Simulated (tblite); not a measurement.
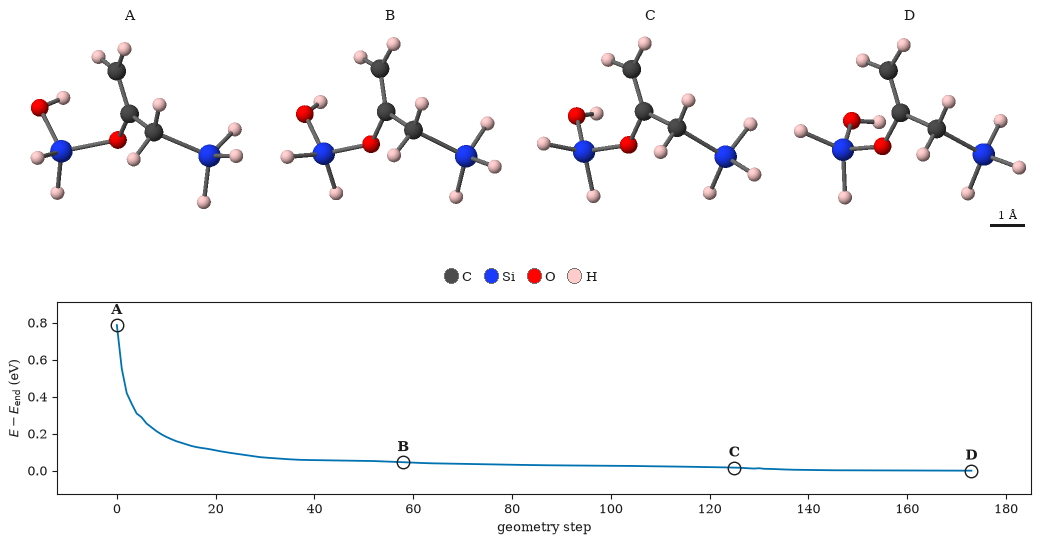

Frames of a relaxation of C₃H₁₀O₂Si₂, marked on the history of the run. A ball-and-stick model, seen at a tilt.

Computed with GFN2-xTB geometry optimisation, gas phase in tblite 0.8.0. 

### What happens along the run?

The energy falls by 0.788 eV in 173 geometry steps. The atom that moves furthest after the best rigid fit is an H atom (1.34 Å). By element the largest moves are H 1.34 Å, O 1.13 Å, C 0.54 Å, Si 0.42 Å. Near-neighbour distances that change, for instance: O–Si 1.755 → 1.628 Å, O–Si 1.717 → 1.625 Å, C–Si 1.865 → 1.909 Å, C–O 1.395 → 1.358 Å. Bond angles that change, for instance: C–O–Si 118.6° → 134.6°, Si–O–H 106.5° → 122.4°, O–Si–H 109.2° → 97.8°. Among other motions, groups turn about C–O by about 65°, O–Si by about 20°. From step 0 to 58: an H atom moves most (0.57 Å), energy −0.742 eV. From step 58 to 125: an H atom moves most (0.64 Å), energy −0.029 eV. From step 125 to 173: an H atom moves most (0.71 Å), energy −0.017 eV.

```
step  E − E(0), eV
   0        0.0000
   1       -0.2365
   2       -0.3682
   3       -0.4257
   4       -0.4779
   5       -0.4986
   6       -0.5321
   7       -0.5527
   8       -0.5735
   9       -0.5905
  10       -0.6047
  19       -0.6723
  27       -0.7074
  36       -0.7275
  44       -0.7320
  53       -0.7364
  61       -0.7452
  70       -0.7506
  79       -0.7548
  87       -0.7583
  96       -0.7601
 104       -0.7616
 113       -0.7654
 122       -0.7692
 130       -0.7742
 139       -0.7834
 147       -0.7854
 156       -0.7859
 164       -0.7868
 173       -0.7875
```

The GFN2-xTB geometry optimisation behind this (17 atoms in its input) took 1.3 s (wall time) on one thread of Arm Neoverse V1, with a peak memory of 0.18 GiB. The host was shared, so the time is rough.
